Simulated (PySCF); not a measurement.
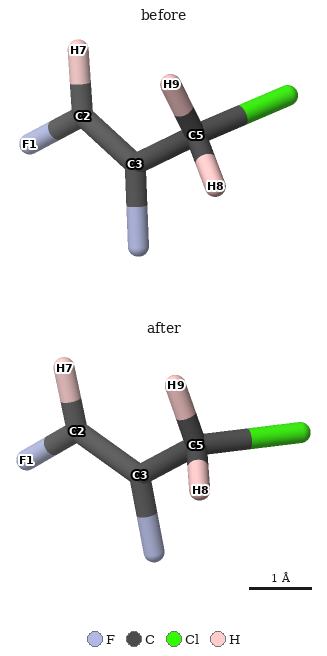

The structure of C$_{3}$H$_{3}$ClF$_{2}$ before (top) and after (bottom) a relaxation, at one scale.

The picture is a stick view, seen from a free direction.

The start comes from GFN2-xTB.

All numbers below come from PySCF 2.14.0, density-fitted response routines, PBE0-D3(BJ)/def2-SVP geometry optimisation, gas phase. 

**Summarise the run.**

The Cl atom moves most after the best rigid fit: 0.46 Å. By element the largest moves are Cl 0.46 Å, F 0.39 Å, H 0.34 Å, C 0.12 Å. Some distances before and after: C–F 1.345 → 1.328 Å, C–H 1.079 → 1.092 Å, C–C 1.488 → 1.477 Å, C–Cl 1.802 → 1.795 Å. Bond angles that change, for instance: H–C–H 111.1° → 109.0°. Among other motions, groups turn about C–C by about 30°. After 7 geometry steps the energy has fallen by 0.091 eV. The largest force component goes from 0.89 to 0.0073 eV/Å.

The PBE0-D3(BJ)/def2-SVP geometry optimisation behind this (9 atoms in its input) took 46 s (wall time) on one thread (processor not recorded).
